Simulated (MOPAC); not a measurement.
Geometry relaxation of SiSbPH$_{4}$S (charge +1) (part 1 of 3)

- system: SiSbPH$_{4}$S, charge +1, multiplicity 2
- method: PM6, unrestricted (MOPAC 23.2.5)

The geometry was optimised with PM6.

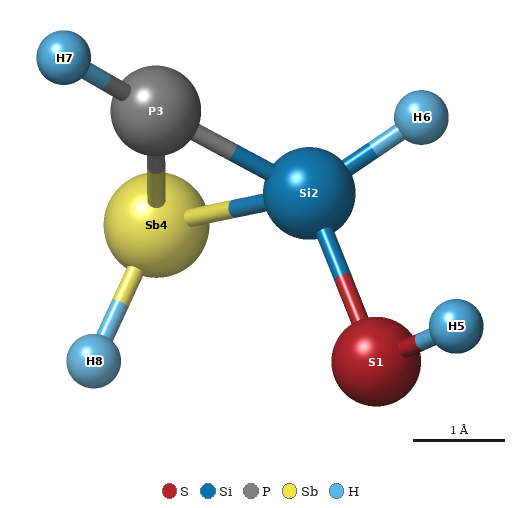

**Figure 1.** The structure as given in the input (ball-and-stick view, seen at an oblique angle; atoms are numbered from 1 in the order of the input). Sticks mark near contacts.

Input (mol.mop):
```
CYCLES=300 UHF GNORM=0.05 DISP DOUBLET CHARGE=1 PM6 AUX(PRECISION=9) THREADS=1
H4PSSbSi charge 1

S     -1.162175 +1     1.490019 +1    -1.165690 +1
Si     0.063468 +1     0.492744 +1     0.321902 +1
P      1.741018 +1    -0.474165 +1    -0.000696 +1
Sb    -0.339002 +1    -2.013762 +1     0.465859 +1
H     -0.818484 +1     2.799004 +1    -1.081106 +1
H      0.046670 +1     1.473352 +1     1.441164 +1
H      3.071327 +1    -0.688835 +1    -0.496973 +1
H     -0.821027 +1    -2.330711 +1    -1.154912 +1
```

Run on 1 thread of Intel Xeon @ 2.50GHz (Skylake/Cascade Lake), 192 GiB of memory available, shared host.

Command:
```bash
mopac mol.mop
```

What the program printed:
```
MOPAC v23.2.5
PM6 CALCULATION RESULTS

 *  PM6        - The PM6 Hamiltonian to be used
 *  DOUBLET    - SPIN STATE DEFINED AS A DOUBLET
 *  UHF        - UNRESTRICTED HARTREE-FOCK CALCULATION
 *
 *
 *
 *                 CHARGE ON SYSTEM = +1
 *
 *
 *
 *  THREADS=1  - MULTI-THREADING NOT USED
 *  CYCLES=    - DO A MAXIMUM OF 300 STEPS
 *  GNORM      - EXIT WHEN GRADIENT NORM DROPS BELOW 0.050
 *  AUX        - OUTPUT AUXILIARY INFORMATION
 *  DISP       - PRINT DISPERSION AND HYDROGEN BOND ENERGIES
CYCLES=300 UHF GNORM=0.05 DISP DOUBLET CHARGE=1 PM6 AUX(PRECISION=9) THREADS=1
 H4PSSbSi charge 1

   ATOM   CHEMICAL          X               Y               Z
  NUMBER   SYMBOL      (ANGSTROMS)     (ANGSTROMS)     (ANGSTROMS)

     1       S         -1.16217500  *   1.49001900  *  -1.16569000  *
     2      Si          0.06346800  *   0.49274400  *   0.32190200  *
     3       P          1.74101800  *  -0.47416500  *  -0.00069600  *
     4      Sb         -0.33900200  *  -2.01376200  *   0.46585900  *
     5       H         -0.81848400  *   2.79900400  *  -1.08110600  *
     6       H          0.04667000  *   1.47335200  *   1.44116400  *
     7       H          3.07132700  *  -0.68883500  *  -0.49697300  *
     8       H         -0.82102700  *  -2.33071100  *  -1.15491200  *

          CARTESIAN COORDINATES

    NO.       ATOM           X           Y           Z

     1         S         -1.1622      1.4900     -1.1657
     2        Si          0.0635      0.4927      0.3219
     3         P          1.7410     -0.4742     -0.0007
     4        Sb         -0.3390     -2.0138      0.4659
     5         H         -0.8185      2.7990     -1.0811
     6         H          0.0467      1.4734      1.4412
     7         H          3.0713     -0.6888     -0.4970
     8         H         -0.8210     -2.3307     -1.1549

           Empirical Formula: H4 S Si P Sb  =     8 atoms

      MOLECULAR POINT GROUP   :   C1

 DOUBLET STATE CALCULATION

          UHF CALCULATION, NO. OF ALPHA ELECTRONS =   12
                           NO. OF BETA  ELECTRONS =   11

          Geometry optimization using EF

          DIAGONAL MATRIX USED AS START HESSIAN
```

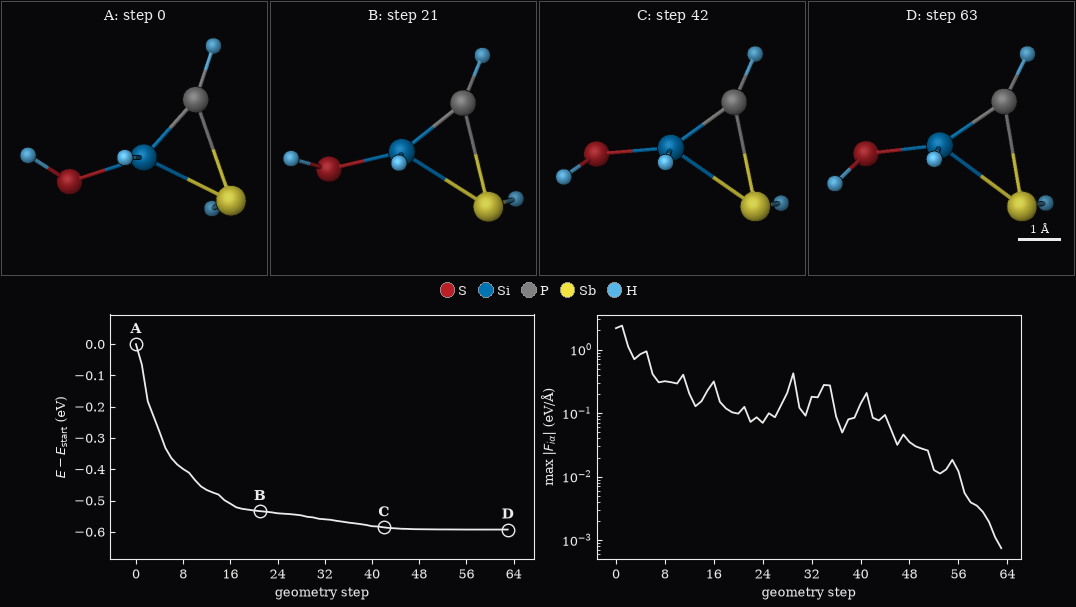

**Figure 2.** Frames of the relaxation (ball-and-stick view, seen at a tilt) above the curves, on which the letters mark them (steps are counted from 0).

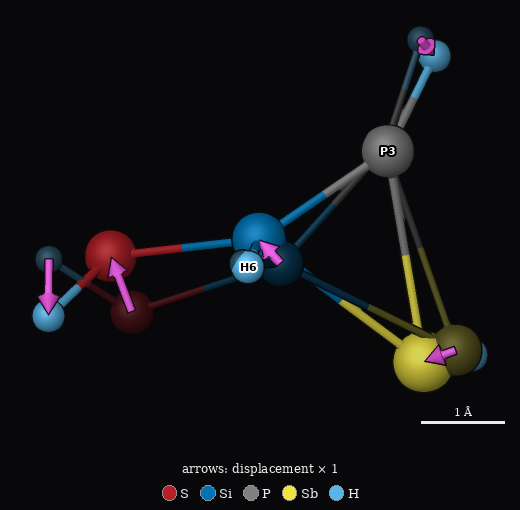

**Figure 3.** Start (faint) and end (solid) with the displacements as pink arrows, at true length (ball-and-stick view, seen at a tilt). The two geometries are laid on each other by the best rigid fit. The largest moves after the best rigid fit, 0.73 Å, are those of S1 and H5. Largest moves by element: S 0.73 Å, H 0.73 Å, Sb 0.42 Å, Si 0.40 Å, P 0.06 Å. Distances before and after: Si2–Sb4 2.543 → 2.673 Å, S1–Si2 2.170 → 2.092 Å, Si2–H6 1.488 → 1.475 Å, S1–H5 1.356 → 1.368 Å. Among the angles that change: Si2–Sb4–H8 99.9° → 124.9°, Sb4–Si2–H6 127.2° → 107.3°, S1–Si2–H6 101.9° → 112.8°. The energy falls by 0.592 eV in 63 geometry steps. The largest force component goes from 2.2 to 0.00075 eV/Å. (Atoms are counted from 1 in the order of the input.)

```
 CYCLE:     1 TIME:   0.023 TIME LEFT:  2.00D  GRAD.:    62.705 HEAT:  32.08734
 CYCLE:     2 TIME:   0.023 TIME LEFT:  2.00D  GRAD.:    87.167 HEAT:  30.57826
 CYCLE:     3 TIME:   0.020 TIME LEFT:  2.00D  GRAD.:    42.358 HEAT:  27.88311
 CYCLE:     4 TIME:   0.020 TIME LEFT:  2.00D  GRAD.:    34.855 HEAT:  26.75011
 CYCLE:     5 TIME:   0.020 TIME LEFT:  2.00D  GRAD.:    39.368 HEAT:  25.61882
 CYCLE:     6 TIME:   0.020 TIME LEFT:  2.00D  GRAD.:    40.205 HEAT:  24.43152
 CYCLE:     7 TIME:   0.020 TIME LEFT:  2.00D  GRAD.:    18.717 HEAT:  23.69323
 CYCLE:     8 TIME:   0.016 TIME LEFT:  2.00D  GRAD.:    14.626 HEAT:  23.21601
 CYCLE:     9 TIME:   0.020 TIME LEFT:  2.00D  GRAD.:    13.703 HEAT:  22.88457
 CYCLE:    10 TIME:   0.016 TIME LEFT:  2.00D  GRAD.:    13.070 HEAT:  22.61266
 CYCLE:    11 TIME:   0.023 TIME LEFT:  2.00D  GRAD.:    15.131 HEAT:  22.07276
 CYCLE:    12 TIME:   0.016 TIME LEFT:  2.00D  GRAD.:    15.412 HEAT:  21.61095
 CYCLE:    13 TIME:   0.023 TIME LEFT:  2.00D  GRAD.:     9.864 HEAT:  21.33864
 CYCLE:    14 TIME:   0.020 TIME LEFT:  2.00D  GRAD.:     8.150 HEAT:  21.15924
 CYCLE:    15 TIME:   0.020 TIME LEFT:  2.00D  GRAD.:     9.190 HEAT:  21.00153
 CYCLE:    16 TIME:   0.023 TIME LEFT:  2.00D  GRAD.:    13.466 HEAT:  20.58666
 CYCLE:    17 TIME:   0.020 TIME LEFT:  2.00D  GRAD.:    14.240 HEAT:  20.33231
 CYCLE:    18 TIME:   0.016 TIME LEFT:  2.00D  GRAD.:     7.245 HEAT:  20.06437
 CYCLE:    19 TIME:   0.016 TIME LEFT:  2.00D  GRAD.:     8.146 HEAT:  19.95211
 CYCLE:    20 TIME:   0.020 TIME LEFT:  2.00D  GRAD.:     5.984 HEAT:  19.89136
 CYCLE:    21 TIME:   0.020 TIME LEFT:  2.00D  GRAD.:     4.803 HEAT:  19.82880
 CYCLE:    22 TIME:   0.027 TIME LEFT:  2.00D  GRAD.:     6.493 HEAT:  19.78119
 CYCLE:    23 TIME:   0.020 TIME LEFT:  2.00D  GRAD.:     5.016 HEAT:  19.73924
 CYCLE:    24 TIME:   0.016 TIME LEFT:  2.00D  GRAD.:     4.410 HEAT:  19.69286
 CYCLE:    25 TIME:   0.020 TIME LEFT:  2.00D  GRAD.:     4.188 HEAT:  19.62325
 CYCLE:    26 TIME:   0.020 TIME LEFT:  2.00D  GRAD.:     5.543 HEAT:  19.59357
 CYCLE:    27 TIME:   0.016 TIME LEFT:  2.00D  GRAD.:     3.831 HEAT:  19.56569
 CYCLE:    28 TIME:   0.016 TIME LEFT:  2.00D  GRAD.:     5.435 HEAT:  19.52566
 CYCLE:    29 TIME:   0.020 TIME LEFT:  2.00D  GRAD.:     7.626 HEAT:  19.47154
 CYCLE:    30 TIME:   0.023 TIME LEFT:  2.00D  GRAD.:    15.432 HEAT:  19.36628
 CYCLE:    31 TIME:   0.020 TIME LEFT:  2.00D  GRAD.:     6.580 HEAT:  19.32105
 CYCLE:    32 TIME:   0.020 TIME LEFT:  2.00D  GRAD.:     3.578 HEAT:  19.21754
 CYCLE:    33 TIME:   0.020 TIME LEFT:  2.00D  GRAD.:     6.299 HEAT:  19.18058
 CYCLE:    34 TIME:   0.020 TIME LEFT:  2.00D  GRAD.:     6.205 HEAT:  19.14279
 CYCLE:    35 TIME:   0.027 TIME LEFT:  2.00D  GRAD.:    10.639 HEAT:  19.06453
 CYCLE:    36 TIME:   0.031 TIME LEFT:  2.00D  GRAD.:    11.430 HEAT:  19.00610
 CYCLE:    37 TIME:   0.016 TIME LEFT:  2.00D  GRAD.:     4.485 HEAT:  18.93742
 CYCLE:    38 TIME:   0.020 TIME LEFT:  2.00D  GRAD.:     2.772 HEAT:  18.88718
 CYCLE:    39 TIME:   0.016 TIME LEFT:  2.00D  GRAD.:     3.628 HEAT:  18.82946
 CYCLE:    40 TIME:   0.020 TIME LEFT:  2.00D  GRAD.:     4.762 HEAT:  18.76419
 CYCLE:    41 TIME:   0.016 TIME LEFT:  2.00D  GRAD.:     6.940 HEAT:  18.67053
 CYCLE:    42 TIME:   0.035 TIME LEFT:  2.00D  GRAD.:    10.174 HEAT:  18.64794
 CYCLE:    43 TIME:   0.016 TIME LEFT:  2.00D  GRAD.:     3.589 HEAT:  18.58549
 CYCLE:    44 TIME:   0.020 TIME LEFT:  2.00D  GRAD.:     3.090 HEAT:  18.53978
 CYCLE:    45 TIME:   0.020 TIME LEFT:  2.00D  GRAD.:     3.688 HEAT:  18.51231
 CYCLE:    46 TIME:   0.020 TIME LEFT:  2.00D  GRAD.:     1.875 HEAT:  18.48227
 CYCLE:    47 TIME:   0.020 TIME LEFT:  2.00D  GRAD.:     1.628 HEAT:  18.47285
 CYCLE:    48 TIME:   0.023 TIME LEFT:  2.00D  GRAD.:     2.422 HEAT:  18.45347
 CYCLE:    49 TIME:   0.016 TIME LEFT:  2.00D  GRAD.:     1.371 HEAT:  18.44776
 CYCLE:    50 TIME:   0.016 TIME LEFT:  2.00D  GRAD.:     1.381 HEAT:  18.44335
 CYCLE:    51 TIME:   0.020 TIME LEFT:  2.00D  GRAD.:     1.600 HEAT:  18.43860
 CYCLE:    52 TIME:   0.023 TIME LEFT:  2.00D  GRAD.:     1.471 HEAT:  18.43424
 CYCLE:    53 TIME:   0.023 TIME LEFT:  2.00D  GRAD.:     0.853 HEAT:  18.43210
 CYCLE:    54 TIME:   0.016 TIME LEFT:  2.00D  GRAD.:     0.636 HEAT:  18.43100
 CYCLE:    55 TIME:   0.020 TIME LEFT:  2.00D  GRAD.:     0.763 HEAT:  18.42935
 CYCLE:    56 TIME:   0.016 TIME LEFT:  2.00D  GRAD.:     0.916 HEAT:  18.42723
 CYCLE:    57 TIME:   0.023 TIME LEFT:  2.00D  GRAD.:     0.591 HEAT:  18.42479
 CYCLE:    58 TIME:   0.016 TIME LEFT:  2.00D  GRAD.:     0.294 HEAT:  18.42438
 CYCLE:    59 TIME:   0.016 TIME LEFT:  2.00D  GRAD.:     0.182 HEAT:  18.42421
 CYCLE:    60 TIME:   0.016 TIME LEFT:  2.00D  GRAD.:     0.127 HEAT:  18.42418
 CYCLE:    61 TIME:   0.016 TIME LEFT:  2.00D  GRAD.:     0.120 HEAT:  18.42413
 CYCLE:    62 TIME:   0.020 TIME LEFT:  2.00D  GRAD.:     0.092 HEAT:  18.42409
 CYCLE:    63 TIME:   0.016 TIME LEFT:  2.00D  GRAD.:     0.071 HEAT:  18.42405
 CYCLE:    64 TIME:   0.016 TIME LEFT:  2.00D  GRAD.:     0.031 HEAT:  18.42405

     GRADIENT =  0.03082 IS LESS THAN CUTOFF =  0.05000

 -------------------------------------------------------------------------------
 CYCLES=300 UHF GNORM=0.05 DISP DOUBLET CHARGE=1 PM6 AUX(PRECISION=9) THREADS=1
 H4PSSbSi charge 1

     GEOMETRY OPTIMISED USING EIGENVECTOR FOLLOWING (EF).
     SCF FIELD WAS ACHIEVED

                              PM6 CALCULATION

          FINAL HEAT OF FORMATION =         18.42405 KCAL/MOL =      77.08622 KJ/MOL

          TOTAL ENERGY            =     -13148.69769 KCAL/MOL = ELECTRONIC ENERGY + CORE-CORE REPULSION
          ENERGY OF ATOMS         =      13167.12174 KCAL/MOL
                              SUM =         18.42405 KCAL/MOL
          DISPERSION ENERGY       =          0.00000 KCAL/MOL
                              SUM =         18.42405 KCAL/MOL = FINAL HEAT OF FORMATION

          TOTAL ENERGY            =       -570.18150 EV
          ELECTRONIC ENERGY       =      -1604.43141 EV
          CORE-CORE REPULSION     =       1034.24991 EV
          COSMO AREA              =        156.98 SQUARE ANGSTROMS
          COSMO VOLUME            =        158.65 CUBIC ANGSTROMS

          GRADIENT NORM           =          0.03082          =       0.01090 PER ATOM
          IONIZATION POTENTIAL    =         13.138231 EV
          ALPHA SOMO LUMO (EV)    =        -13.138 -5.599
          BETA  SOMO LUMO (EV)    =        -13.584 -6.364
          NO. OF ALPHA ELECTRONS  =         12
          NO. OF BETA  ELECTRONS  =         11
          MOLECULAR WEIGHT        =        216.9009         POINT GROUP:  C1

          MOLECULAR DIMENSIONS (Angstroms)

            Atom       Atom       Distance
            H     7    H     5     5.72546
            H     8    H     6     4.38242
           Sb     4    S     1     2.93118

          SCF CALCULATIONS        =         67

          WALL-CLOCK TIME         =      1.266 SECONDS
          COMPUTATION TIME        =      1.178 SECONDS

   ATOM   CHEMICAL          X               Y               Z
  NUMBER   SYMBOL      (ANGSTROMS)     (ANGSTROMS)     (ANGSTROMS)

     1       S         -0.96101666  *   1.60986159  *  -1.22714875  *
     2      Si          0.15277059  *   0.63007736  *   0.24765987  *
     3       P          1.72205495  *  -0.51241621  *  -0.01550544  *
     4      Sb         -0.41132837  *  -1.97346315  *   0.46462417  *
     5       H         -1.82234602  *   2.35592803  *  -0.47104263  *
     6       H         -0.01780153  *   1.22929666  *   1.58485684  *
     7       H          2.90813018  *  -0.85627003  *  -0.76299902  *
     8       H         -0.29538033  *  -3.10786341  *  -0.80844431  *

                             CARTESIAN COORDINATES

   1    S       -0.961016664     1.609861594    -1.227148752
   2   Si        0.152770586     0.630077365     0.247659875
   3    P        1.722054945    -0.512416208    -0.015505445
   4   Sb       -0.411328368    -1.973463153     0.464624171
   5    H       -1.822346017     2.355928034    -0.471042625
   6    H       -0.017801530     1.229296656     1.584856837
   7    H        2.908130185    -0.856270025    -0.762999022
   8    H       -0.295380327    -3.107863406    -0.808444313

           Empirical Formula: H4 S Si P Sb  =     8 atoms

      MOLECULAR POINT GROUP   :   C1

          ALPHA EIGENVALUES
 -34.20769 -27.86314 -22.33482 -20.79359 -18.19490 -17.68716 -16.73992 -15.77622
 -14.83576 -14.05746 -13.85673 -13.13823  -5.59883  -4.56648  -4.13128  -4.08679
  -3.69796  -3.51993  -3.18544  -3.01760  -2.74944  -2.00971  -1.99789  -1.95343
  -1.88068  -1.60173  -1.38246  -0.36345   0.02500   0.39020  95.92220  96.19259
  96.67553  98.25023  98.46137 124.95065 125.16269 125.35701 125.47019 125.65215

           BETA EIGENVALUES
 -34.03080 -27.79450 -22.26317 -20.46504 -18.09757 -17.62297 -16.64597 -14.95304
 -14.67942 -13.81628 -13.58382  -6.36430  -4.81766  -4.38898  -4.13577  -3.99164
  -3.67176  -3.41349  -3.13207  -2.96842  -2.73448  -2.03536  -1.99934  -1.91938
  -1.85121  -1.49851  -1.33091  -0.36976   0.05242   0.41689  98.53681  98.72427
 100.34572 100.86925 101.46930 125.01240 125.35331 125.43143 125.60535 125.75835

              NET ATOMIC CHARGES AND DIPOLE CONTRIBUTIONS

  ATOM NO.   TYPE          CHARGE      No. of ELECS.   s-Pop       p-Pop       d-Pop
    1          S          -0.381730        6.3817     1.90417     4.34381     0.13376
    2         Si           0.454164        3.5458     1.13768     1.66646     0.74169
    3          P          -0.146410        5.1464     1.37816     3.75255     0.01571
    4         Sb           0.688400        4.3116     1.57428     2.73107     0.00626
    5          H           0.244403        0.7556     0.75560
    6          H           0.023465        0.9765     0.97653
    7          H           0.161061        0.8389     0.83894
    8          H          -0.043352        1.0434     1.04335
 DIPOLE           X         Y         Z       TOTAL
 POINT-CHG.     0.192    -0.707     3.027     3.114
 HYBRID         0.831     0.457    -3.323     3.456
 SUM            1.023    -0.250    -0.297     1.094

          ATOMIC ORBITAL ELECTRON POPULATIONS

     Atom    s        px        py        pz      x^2-y^2     xz        z^2       yz        xy
    1  S   1.90417   1.43844   1.49238   1.41299   0.01195   0.04823   0.01190   0.04289   0.01878
    2 Si   1.13768   0.53758   0.46800   0.66088   0.16215   0.15780   0.13683   0.19031   0.09460
    3  P   1.37816   1.08453   1.22918   1.43884   0.00422   0.00417   0.00137   0.00122   0.00473
    4 Sb   1.57428   0.84005   0.87738   1.01364   0.00085   0.00119   0.00101   0.00207   0.00113
    5  H   0.75560
    6  H   0.97653
    7  H   0.83894
    8  H   1.04335

                    (SZ)    =    0.500000
                    (S**2)  =    0.767208

          ATOMIC ORBITAL SPIN POPULATIONS

    Atom   Total    s     px     py     pz   x^2-y^2  xz     z^2    yz     xy
         Atomic
    1  S  0.0401  0.000  0.006  0.036  0.002 -0.001 -0.001 -0.000 -0.001  0.000
    2 Si -0.0049 -0.014 -0.003  0.007 -0.009 -0.002  0.000  0.006 -0.001  0.011
    3  P  0.1487  0.002  0.046  0.015  0.086  0.000 -0.000 -0.000  0.000 -0.000
    4 Sb  0.8030  0.069  0.105  0.229  0.400  0.000  0.000 -0.000 -0.000  0.000
    5  H -0.0025 -0.003
    6  H  0.0085  0.009
    7  H -0.0041 -0.004
    8  H  0.0113  0.011

 *                    *
 * JOB ENDED NORMALLY *
 *                    *

 TOTAL JOB TIME:             1.27 SECONDS

 == MOPAC DONE ==
```

Trajectory as extended XYZ (Å, eV, eV/Å), 57 of the 64 frames kept, from step=0 to step=63:
```
8
Properties=species:S:1:pos:R:3:forces:R:3 step=0 energy=1.39144
S    -1.1622    1.4900   -1.1657    0.2689  -0.9839   0.3228
Si    0.0635    0.4927    0.3219   -0.3359   2.1725  -0.4192
P     1.7410   -0.4742   -0.0007   -0.1873  -0.3520   0.3531
Sb   -0.3390   -2.0138    0.4659   -0.1298   0.0878  -0.4089
H    -0.8185    2.7990   -1.0811    0.0999   0.2056   0.1985
H     0.0467    1.4734    1.4412    0.0608  -0.4379   0.1628
H     3.0713   -0.6888   -0.4970    0.0730  -0.1198  -0.2782
H    -0.8210   -2.3307   -1.1549    0.1503  -0.5722   0.0691
8
Properties=species:S:1:pos:R:3:forces:R:3 step=1 energy=1.32600
S    -1.1537    1.4392   -1.1262   -0.4900   1.1797  -0.8774
Si    0.0591    0.5885    0.2715    2.3856  -1.1997   0.6033
P     1.7384   -0.5002    0.0293   -1.1764   0.8923   0.2838
Sb   -0.3409   -2.0162    0.4533   -0.0876   0.7381  -0.0770
H    -0.8154    2.8074   -1.0599   -0.2391  -0.8605   0.0509
H     0.0493    1.4528    1.4584    0.0337  -0.1430   0.2446
H     3.0731   -0.6970   -0.5328   -0.5568  -0.0368  -0.0377
H    -0.8180   -2.3582   -1.1427    0.1307  -0.5701  -0.1906
```
